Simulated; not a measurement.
## Run report: K$_{2}$LiZnF$_{5}$ (charge −1), single-point calculation (part 1 of 2)

The run: single-point calculation of K$_{2}$LiZnF$_{5}$ (defect cell, 9 atoms in the cell, total charge −1). Method and program: DFT, PBE0, plane waves, PAW, spin-polarised.

Figures and captions count atoms from 1; the log counts them from 0 in places.

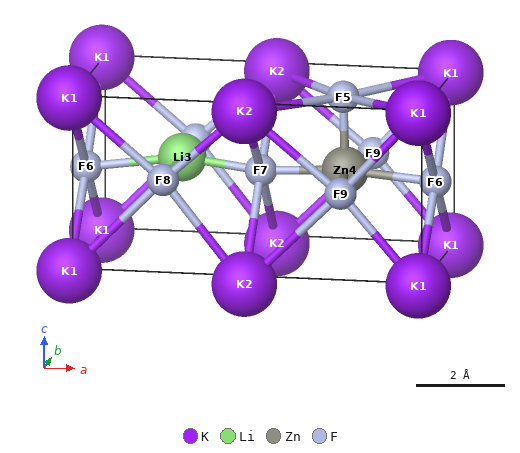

The structure (ball-and-stick view of the cell of the calculation, seen slightly off an axis; atoms are numbered from 1 in the order of the input).

**Input**
```yaml
crystal:
  lattice:
    - [8.104526, 0.000000, 0.000000]
    - [0.000000, 4.052263, 0.000000]
    - [0.000000, 0.000000, 4.052263]
  atoms:
    - { symbol: K, position: [0.992577, 0.969713, 0.992353] }
    - { symbol: K, position: [0.491894, 0.995377, 0.952524] }
    - { symbol: Li, position: [0.269347, 0.476030, 0.555294], spin: 0.25 }
    - { symbol: Zn, position: [0.731621, 0.521888, 0.510273] }
    - { symbol: F, position: [0.727022, 0.511935, 0.936448] }
    - { symbol: F, position: [0.994434, 0.476092, 0.476826], spin: 0.25 }
    - { symbol: F, position: [0.495033, 0.471224, 0.499614], spin: 0.25 }
    - { symbol: F, position: [0.260146, 0.985275, 0.537467], spin: 0.25 }
    - { symbol: F, position: [0.768088, 0.990578, 0.501263] }
kpoints:
  mp_grid: { grid: [2, 2, 2], shift: [0.5, 0.5, 0.5] }
hamiltonian:
  xc: pbe0
total_charge: -1
magnetization:
  spin_polarized: true
scf:
  occupations: { method: fermi_dirac, width: 0.01 }
  max_iter: 80
output:
  forces: true
  eigenvalues: true
  stress: true
```

Hardware: 8 threads of Intel Xeon, 14 GiB of memory available, shared host.

Run as:
```bash
dft run in.yaml --threads 8 --pin off --max-ram 13300MiB --runs-dir r --events-out ev --progress --plain
```

**What the program printed**
```
Pseudopotentials: kind: paw
Functional definition: PBE0
  parameter a = 0.25
  parameter kappa = 0.804
  parameter beta = 0.06672455060314922
  exchange = (1 - a)*pbe_x(kappa = kappa, mu = beta*pi^2/3) + a*exact_x
  correlation = pbe_c(beta = beta)
Crystal: 9 atoms, lattice volume = 133.083 Å³
Basis set: ecut = 420 eV, 2587 PW (Γ), exchange–correlation on 120×60×60 points (8 copies of the dense FFT grid, shifted against one another)
Bands: 44, of which v1, the nominal top of the filled ones, is band 35 counted from 1 (34 counted from 0)
Symmetry: 1 space group operations
Space group: P1 (ITA 1), of the structure as read, at distance tolerance 5.1e-5 Å
Magnetic group: BNS 1.1 (UNI 1), of the structure as read, at distance tolerance 5.1e-5 Å
k-points: 4 of 8 (time reversal used)
Non-local potential: K, projectors of the file, l = 0: 3, l = 1: 2, l = 2: 2
Non-local potential: Li, projectors of the file, l = 0: 3, l = 1: 2, l = 2: 1
Non-local potential: Zn, projectors of the file, l = 0: 2, l = 1: 2, l = 2: 3, l = 3: 1
Non-local potential: F, projectors of the file, l = 0: 2, l = 1: 2, l = 2: 1
PAW form: soft (Blöchl's): semilocal exchange-correlation on the pseudo side does not see the compensation charge
PAW frozen core: K, regenerated for the run's functional, and the local potential with it (the file was generated under x = pbe(κ = 0.804, μ = 0.2195149727645171), c = pbe(β = 0.06672455060314922))
PAW frozen core: Zn, regenerated for the run's functional, and the local potential with it (the file was generated under x = pbe(κ = 0.804, μ = 0.2195149727645171), c = pbe(β = 0.06672455060314922))
PAW frozen core: F, regenerated for the run's functional, and the local potential with it (the file was generated under x = pbe(κ = 0.804, μ = 0.2195149727645171), c = pbe(β = 0.06672455060314922))
PAW one-centre angular grid: K, 110 points (default); XC on 64 Gauss nodes
PAW one-centre angular grid: Li, 110 points (default); XC on 64 Gauss nodes
PAW one-centre angular grid: Zn, 590 points (default); XC on 64 Gauss nodes
PAW one-centre angular grid: F, 110 points (default); XC on 64 Gauss nodes
Initial density: superposition of atomic densities (chi_scale 0.1, normalization cell, long waves kept (reshape's long-wave potential 0.12 eV rms))
Starting moments: Σ|m| = 1 μB on 4 of 9 sites
Initial wavefunctions: pseudopotential atomic-orbital guess
Functional: x = pbe(κ = 0.804, μ = 0.2195149727645171), c = pbe(β = 0.06672455060314922), warm-up for x = 0.75 pbe(κ = 0.804, μ = 0.2195149727645171) + 0.25 exact, c = pbe(β = 0.06672455060314922)
iter 1 solved again at ethr=6.76e-2 eV; its pass at ethr=1.00e-1 eV (dr2=4.67e1 eV) is discarded
SCF iter   1: F=—  HF=-10654.656357 eV  |F-HF|=—  |Δ(HF+E_count)|=         —  Δρ=1.03e-1 (↑1.03e-1 ↓9.42e-2)  dr2=4.67e1  dr2_m=2.27e-1  M=0.999 μB ∫|m|=1.030 μB  β_m=0.30  ethr=6.76e-2  ⟨swp⟩=2.0  Hψ=2026  notcnv=0
preconditioner: auto → none  [insulator: Δε(μ)=0.148 eV  Ē_g=13.792 eV  σ=0.010 eV  W_gap=1.00  n_scr=38 (ndim 8)  ℏωp=25.5 eV  f_vac=0.001  D(μ)=0.08/eV (n_scr^D=0)]
iter 2 solved again at ethr=2.55e-3 eV; its pass at ethr=6.76e-2 eV (dr2=1.76e0 eV) is discarded
SCF iter   2: F=—  HF=-10642.277488 eV  |F-HF|=—  |Δ(HF+E_count)|=    1.24e1  Δρ=2.61e-2 (↑2.17e-2 ↓2.61e-2)  dr2=1.69e0  dr2_m=1.64e-1  M=1.000 μB ∫|m|=1.010 μB  β_m=0.30  ethr=2.55e-3  ⟨swp⟩=4.0  Hψ=1785  notcnv=0  defer=10
SCF iter   3: F=—  HF=-10641.957218 eV  |F-HF|=—  |Δ(HF+E_count)|=   3.20e-1  Δρ=1.50e-2 (↑1.25e-2 ↓1.50e-2)  dr2=4.32e-1  dr2_m=8.68e-2  M=1.000 μB ∫|m|=1.009 μB  β_m=0.30  ethr=2.45e-3  ⟨swp⟩=5.5  Hψ=879  notcnv=0  defer=23
SCF iter   4: F=—  HF=-10641.928203 eV  |F-HF|=—  |Δ(HF+E_count)|=   2.90e-2  Δρ=7.68e-3 (↑6.94e-3 ↓7.68e-3)  dr2=3.55e-2  dr2_m=4.72e-2  M=1.000 μB ∫|m|=1.009 μB  β_m=0.30  ethr=6.26e-4  ⟨swp⟩=7.2  Hψ=1068  notcnv=0  defer=15
SCF iter   5: F=—  HF=-10641.965490 eV  |F-HF|=—  |Δ(HF+E_count)|=   3.73e-2  Δρ=5.23e-3 (↑4.69e-3 ↓5.23e-3)  dr2=7.44e-3  dr2_m=2.60e-2  M=1.000 μB ∫|m|=1.008 μB  β_m=0.30  ethr=5.14e-5  ⟨swp⟩=5.9  Hψ=1001  notcnv=0  defer=7
SCF iter   6: F=—  HF=-10641.984045 eV  |F-HF|=—  |Δ(HF+E_count)|=   1.86e-2  Δρ=3.54e-3 (↑3.54e-3 ↓3.37e-3)  dr2=1.40e-3  dr2_m=1.41e-2  M=1.000 μB ∫|m|=1.009 μB  β_m=0.30  ethr=1.08e-5  ⟨swp⟩=6.6  Hψ=1069  notcnv=0  defer=5
Mixer restart at iter 6: flushing history
spin-set hold released at iteration 6 (site moments contracting): the magnetisation degrees of freedom join the quasi-Newton model from the next iteration; the mixer history was flushed
SCF iter   7: F=—  HF=-10641.991944 eV  |F-HF|=—  |Δ(HF+E_count)|=   7.90e-3  Δρ=2.60e-3 (↑2.60e-3 ↓2.57e-3)  dr2=1.36e-3  dr2_m=7.88e-3  M=1.000 μB ∫|m|=1.009 μB  β_m=0.62  ethr=2.03e-6  ⟨swp⟩=6.5  Hψ=1018  notcnv=0  defer=7
SCF iter   8: F=—  HF=-10642.003890 eV  |F-HF|=—  |Δ(HF+E_count)|=   1.19e-2  Δρ=2.04e-3 (↑2.04e-3 ↓8.08e-4)  dr2=3.54e-2  dr2_m=1.19e-3  M=1.000 μB ∫|m|=1.009 μB  β_m=0.36  ethr=1.97e-6  ⟨swp⟩=6.1  Hψ=1373  notcnv=0  defer=1  recentre
SCF iter   9: F=—  HF=-10641.998328 eV  |F-HF|=—  |Δ(HF+E_count)|=   5.56e-3  Δρ=6.68e-4 (↑6.68e-4 ↓5.73e-4)  dr2=1.88e-4  dr2_m=4.45e-4  M=1.000 μB ∫|m|=1.009 μB  β_m=0.44  ethr=1.97e-6  ⟨swp⟩=6.0  Hψ=1229  notcnv=0
SCF iter  10: F=-10641.998344 eV  HF=-10641.998461 eV  |F-HF|=1.17e-4  |Δ(HF+E_count)|=   1.33e-4  Δρ=1.49e-4 (↑1.01e-4 ↓1.49e-4)  dr2=1.66e-5  dr2_m=1.52e-5  M=1.000 μB ∫|m|=1.009 μB  ethr=2.72e-7  ⟨swp⟩=4.9  Hψ=1034  notcnv=0  defer=1
SCF 1 stopped early in 10 iterations: F = -10641.998344 eV  dr2 = 1.66e-5
  greatest PAW one-centre occupation: 1.000 electrons in one spin orbital (limit 2), on the Li atom at site 2 (counted from 0), in its partial waves of l = 0
Initial density: handed on by an earlier stage of this run
Starting moments: Σ|m| = 1 μB on 4 of 9 sites; this step starts from the density that it was given
Initial wavefunctions: those handed on with the density
Functional: x = 0.75 pbe(κ = 0.804, μ = 0.2195149727645171) + 0.25 exact, c = pbe(β = 0.06672455060314922)
Frozen-core exchange: fock
SCF iter   1: F=—  HF=-10644.261344 eV  |F-HF|=—  |Δ(HF+E_count)|=         —  Δρ=5.98e-3 (↑5.98e-3 ↓5.80e-3)  dr2=1.57e-1  dr2_m=1.04e-3  M=1.000 μB ∫|m|=1.011 μB  β_m=0.30  ethr=2.40e-7  ⟨swp⟩=12.5  Hψ=2116  notcnv=0
preconditioner: auto → none  [insulator: Δε(μ)=2.138 eV  Ē_g=16.983 eV  σ=0.010 eV  W_gap=1.00  n_scr=38 (ndim 8)  ℏωp=23.4 eV  f_vac=0.016  D(μ)=0.00/eV (n_scr^D=0)]
SCF iter   2: F=—  HF=-10644.275324 eV  |F-HF|=—  |Δ(HF+E_count)|=   1.40e-2  Δρ=4.35e-3 (↑4.35e-3 ↓3.81e-3)  dr2=6.83e-2  dr2_m=1.25e-3  M=1.000 μB ∫|m|=1.010 μB  β_m=0.47  ethr=2.40e-7  ⟨swp⟩=5.4  Hψ=1594  notcnv=0  defer=3
SCF iter   3: F=—  HF=-10644.263422 eV  |F-HF|=—  |Δ(HF+E_count)|=   1.19e-2  Δρ=2.05e-3 (↑2.05e-3 ↓1.89e-3)  dr2=1.29e-2  dr2_m=1.38e-4  M=1.000 μB ∫|m|=1.007 μB  β_m=0.53  ethr=2.40e-7  ⟨swp⟩=5.5  Hψ=1689  notcnv=0  defer=4
SCF iter   4: F=—  HF=-10644.259873 eV  |F-HF|=—  |Δ(HF+E_count)|=   3.55e-3  Δρ=6.93e-4 (↑6.93e-4 ↓5.32e-4)  dr2=1.10e-3  dr2_m=3.62e-5  M=1.000 μB ∫|m|=1.007 μB  β_m=0.58  ethr=2.40e-7  ⟨swp⟩=5.0  Hψ=1401  notcnv=0
SCF iter   5: F=—  HF=-10644.259756 eV  |F-HF|=—  |Δ(HF+E_count)|=   1.17e-4  Δρ=2.40e-4 (↑2.40e-4 ↓1.89e-4)  dr2=1.18e-4  dr2_m=3.96e-6  M=1.000 μB ∫|m|=1.007 μB  β_m=0.59  ethr=2.40e-7  ⟨swp⟩=4.8  Hψ=1100  notcnv=0
SCF iter   6: F=-10644.259735 eV  HF=-10644.259737 eV  |F-HF|=1.92e-6  |Δ(HF+E_count)|=   1.93e-5  Δρ=5.84e-5 (↑5.84e-5 ↓4.34e-5)  dr2=5.47e-6  dr2_m=5.44e-7  M=1.000 μB ∫|m|=1.007 μB  ethr=1.65e-7  ⟨swp⟩=4.8  Hψ=711  notcnv=0  defer=2
SCF 2 stopped early in 6 iterations: F = -10644.259735 eV  dr2 = 5.47e-6
  Residual-converged pass: ⟨swp⟩=4.0  Hψ=1052  notcnv=0  max |occ|·‖R‖ = 5.6e-6 eV (tolerance 6.7e-6 eV)  dr2=4.83e-6  dr2_m=4.68e-7  dr2_onsite=1.89e-6  max |Δocc| = 0.0e0
  greatest PAW one-centre occupation: 0.999 electrons in one spin orbital (limit 2), on the Li atom at site 2 (counted from 0), in its partial waves of l = 0
hybrid outer 1: dexx = +6.658e-2 eV, tail = 1.37e-4 eV
```

The PBE0 single point behind this (9 atoms in its input) needed 16 s on 8 threads of Intel Xeon Platinum 8488C. The machine was shared, and the program was a development build.
